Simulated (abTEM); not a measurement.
# Atom columns of SrCoO₃ along [001]: a STEM simulation

SrCoO₃ in the cubic space group Pm3̄m, with a = 3.838 Å. Multislice simulation (abTEM) with 100 keV electrons focused to a probe of 25 mrad half-angle, through 15 Å of crystal along [001], with the atoms at rest. The potential is that of free atoms plus the change by bonding from a PBE density from GPAW (a 550 eV cutoff and 5 × 5 × 5 k-points). The annular bright-field detector collects from 12 to 25 mrad. Symbols in the lower left quarter mark the atom columns.

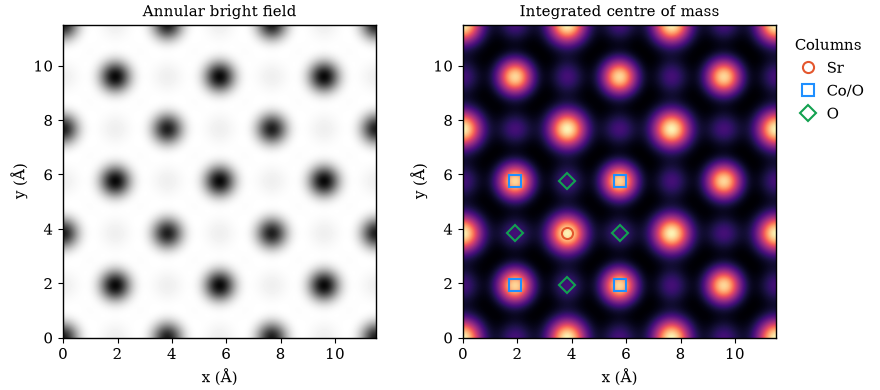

In the annular bright field atoms are dark: the Co/O column lies about 44 % under the open gap, Sr about 40 % and O about 2 %. The integrated centre-of-mass signal is built from the deflection of the beam and is bright on the atoms; here the Sr column is the brightest and O the faintest of the columns. In the length of one repeat the Co/O column holds two atoms and the Sr column one.

Cost of the run (abTEM, STEM image, SrCoO3): 5.6 s of wall time on 1 thread of Arm Neoverse V1, shared host.
